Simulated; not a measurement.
# BBrF2Ge: what the fields show

Input file:

```
crystal:
  periodic: [false, false, false]
  atoms:
    - {symbol: B, position_ang: [0.451742, 0.322110, -0.206640]}
    - {symbol: Br, position_ang: [-1.135165, 1.246865, -0.889213]}
    - {symbol: F, position_ang: [1.035469, 0.810859, 0.861410]}
    - {symbol: F, position_ang: [-0.107633, -2.457271, -0.449264]}
    - {symbol: Ge, position_ang: [0.809268, -1.364943, -1.509474]}
basis:
  gaussian: {orbitals: def2-TZVPD}
hamiltonian: {xc: pbe0}
output: {forces: true, orbitals: {seedname: orbitals}}
```

Command:

```sh
dft run input.yaml --threads 2 --pin off --max-ram 4350MiB --events-out events.jsonl --progress --plain --runs-dir runs
```

Geometry: B3LYP-D3(BJ)/def2-SVP.

Method: isolated molecule in a Gaussian basis; Kohn-Sham density functional theory, functional PBE0.

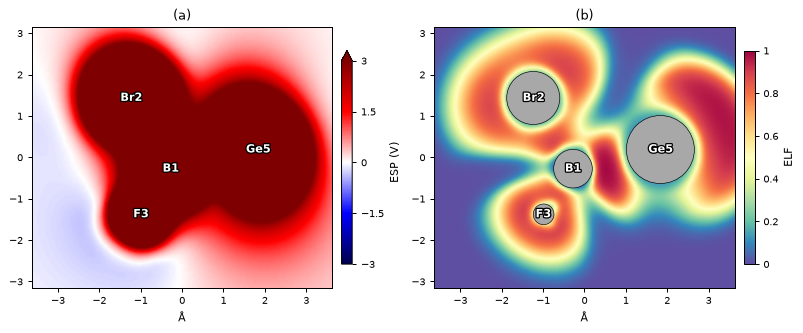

Figure 1. (a) molecular electrostatic potential; (b) ELF on the plane of atoms F3, B1 and Ge5. Grey discs cover the atomic cores in the ELF map.

Q: Interpret the plot.

A: Atoms in the plane: B, Br, F and Ge.
B–F (1.31 Å): the ELF peaks at about 0.85 between the atoms, as expected for a polar covalent bond.
B–Br (1.96 Å): the ELF peaks at about 0.85 between the atoms (a polar covalent bond).
Ge–B (2.16 Å): the ELF peaks at about 1 in the valence shell of B, 0.8 Å from its nucleus, and is about 0.85 at the midpoint.
The ELF also peaks beside F3 and Br2, away from the bonds: lone-pair regions.
In this plane, outside the dense part of the molecule, the potential is most negative (−0.3 V) near F3.

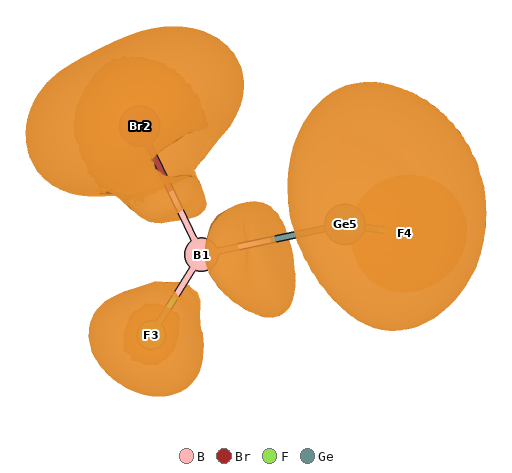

Figure 2. Isosurface of the electron localisation function at 0.75 (orange), seen at a tilt. Core shells and regions of very low density are left out.

Q: Where are the electrons localised?

A: At this value the surface marks out one lobe of the valence shell of B pointing towards Ge (polar bonds), one region on Br in which the atom's valence shell and bonds are merged, one region on F in which the atom's valence shell and bonds are merged, one lobe on Ge, pointing away from the bonds (lone pairs) and one region wrapped around F (its valence shell). Profiles from the grid: Ge–F (1.78 Å): the ELF peaks at about 0.80 in the valence shell of F, 0.5 Å from its nucleus, and is about 0.25 at the midpoint.

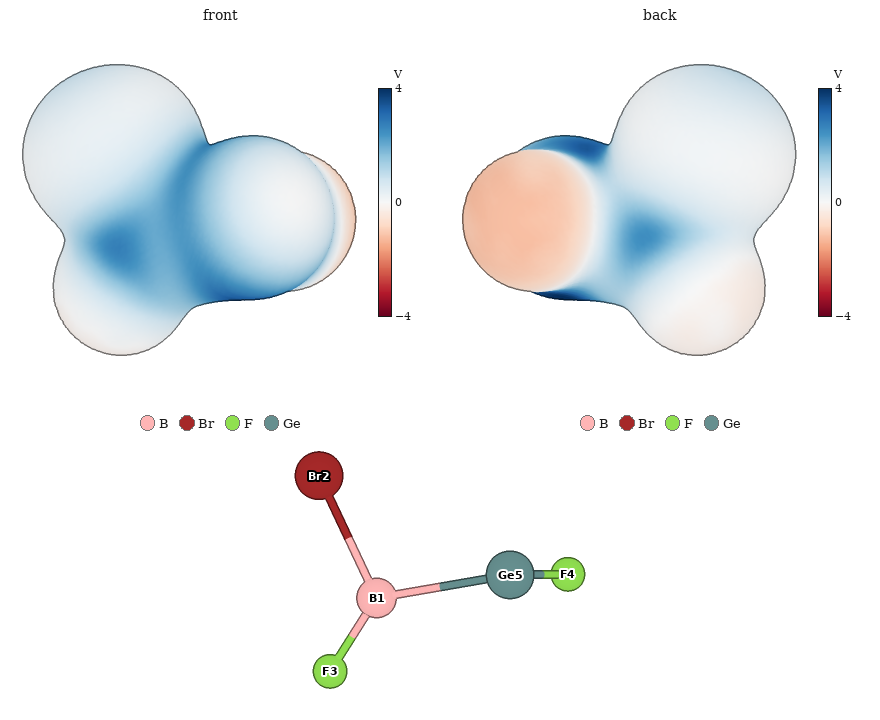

Figure 3. The electrostatic potential painted on the density surface at 0.004 e/bohr³, seen from the front and from behind; the colour scale runs from red (negative) to blue (positive). The bare structure is drawn below in the same view.

Q: Where is the surface potential most negative and most positive?

A: The most negative region (about −1.2 V) lies over F4, the most positive (about +3.9 V) over Ge5. Br2 shows a σ-hole: about +0.9 V at the tip opposite its bond, against about +0.2 V on its flanks.

Q: How polar is the molecule by this calculation?

A: Its dipole moment is 1.90 D.

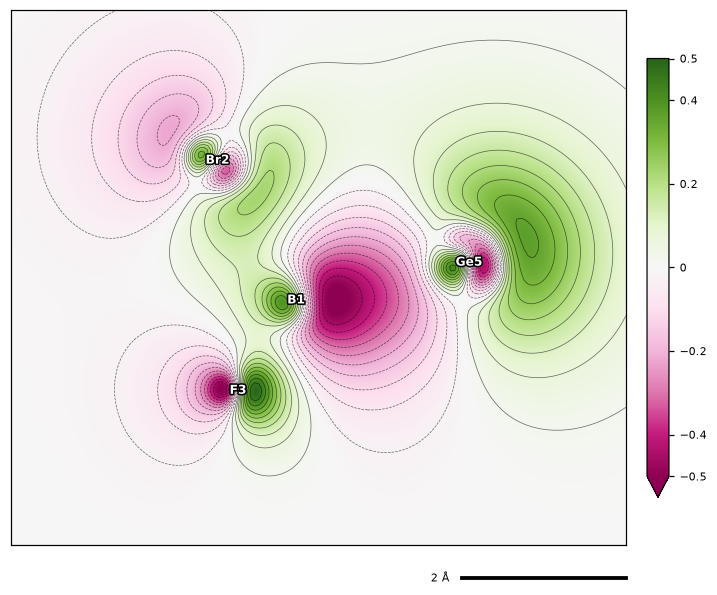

Figure 4. The HOMO on the plane of atoms F3, B1 and Ge5 (values in Å⁻³ᐟ²; the overall sign is arbitrary).

Q: What is the character of this orbital?

A: Its weight (Hirshfeld) is mainly on Ge5 (about 55 %), B1 (about 25 %), Br2 (about 10 %) and F4 (about 5 %). Its energy is −6.95 eV.

Run time: the run behind this (5 atoms in its input) took 11 s on 2 threads of Intel Xeon at 2.7 GHz. The host was shared, and the program was a development build.
